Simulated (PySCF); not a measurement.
# Ge²⁺: atomic calculation

System: Ge²⁺, configuration 1s2 2s2 2p6 3s2 3p6 3d9 4s2 4p1, multiplicity 3.
Method: unrestricted r2SCAN, x2c-TZVPPall, spin-free X2C-1e, Gaussian nucleus (PySCF).

Summary:

- outcome: converged
- total energy: −2096.6215 hartree
- ⟨S²⟩: 2.005
- ⟨L²⟩: 8.02
- SCF iterations: 6
- hardware: 1 CPU thread, shared host

Notes:

The driver held the occupations shell by shell, and empty d levels lie below the filled 4s. The script shown fixes the counts by irreducible representation only, so by itself it can fall to another configuration. This is not the ground configuration of the species. ⟨L²⟩ departs from that of the intended term, so the determinant mixes terms.

The input:
```python
from pyscf import gto, scf, dft, mp, cc
import basis_set_exchange as bse
mol = gto.M(atom="Ge 0 0 0", charge=2, spin=2, symmetry="D2h",
            basis=gto.basis.parse(bse.get_basis("x2c-TZVPPall", elements=["Ge"], fmt="nwchem")),
            nucmod="G")
mf = dft.UKS(mol, xc="R2SCAN").sfx2c1e()
mf.irrep_nelec = {'Ag': (6, 5), 'B1g': (1, 1), 'B2g': (1, 1), 'B3g': (1, 1), 'B1u': (3, 2), 'B2u': (2, 2), 'B3u': (2, 2)}
mf.kernel()
```

The script is an equivalent of what the driver set up; the driver started from orbitals of its own, so the log can be shorter than this script's would be, and it computed the properties (radii, ⟨L²⟩, response) afterwards. It held the occupations shell by shell, which the script's counts by irreducible representation don't always enforce.

Output (extracts):
```
damping factor = 0
level_shift factor = 0
DIIS = <class 'pyscf.scf.diis.CDIIS'>
diis_start_cycle = 1
diis_space = 10
diis_damp = 0
SCF conv_tol = 1e-09
SCF conv_tol_grad = None
number electrons alpha = 16  beta = 14
XC functionals = R2SCAN
    J. W. Furness, A. D. Kaplan, J. Ning, J. P. Perdew, and J. Sun.,  J. Phys. Chem. Lett. 11, 8208-8215 (2020)
    J. W. Furness, A. D. Kaplan, J. Ning, J. P. Perdew, and J. Sun.,  J. Phys. Chem. Lett. 11, 9248-9248 (2020)
    J. W. Furness, A. D. Kaplan, J. Ning, J. P. Perdew, and J. Sun.,  J. Phys. Chem. Lett. 11, 8208-8215 (2020)
    J. W. Furness, A. D. Kaplan, J. Ning, J. P. Perdew, and J. Sun.,  J. Phys. Chem. Lett. 11, 9248-9248 (2020)
cycle= 1 E= -2096.62039469962  delta_E= -0.00942  |g|= 0.0934  |ddm|= 0.169
cycle= 2 E= -2096.62062457  delta_E= -0.00023  |g|= 0.0836  |ddm|= 0.0713
cycle= 3 E= -2096.62147253416  delta_E= -0.000848  |g|= 0.00137  |ddm|= 0.0313
cycle= 4 E= -2096.62147344668  delta_E= -9.13e-07  |g|= 0.000164  |ddm|= 0.00215
cycle= 5 E= -2096.62147345293  delta_E= -6.25e-09  |g|= 5.9e-06  |ddm|= 0.000122
cycle= 6 E= -2096.62147345296  delta_E= -2.91e-11  |g|= 7.86e-07  |ddm|= 1.11e-05
converged SCF energy = -2096.62147345296  <S^2> = 2.0050896  2S+1 = 3.0033911
```

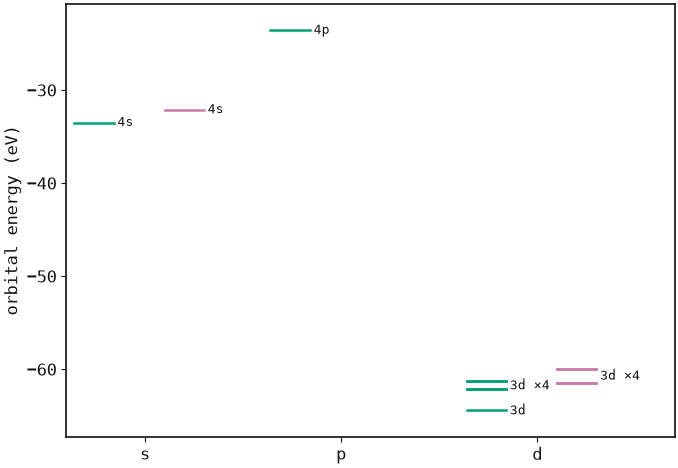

**Figure 1.** Orbital energies of the mean field, from the top down to −64.4 eV, by angular momentum, α spin at the left of each column and β at the right; ×n counts the orbitals under one label. Empty levels that the record names by l alone aren't drawn. The highest filled orbital is 4p α at −23.6 eV, the lowest empty one d β at −57.9 eV.
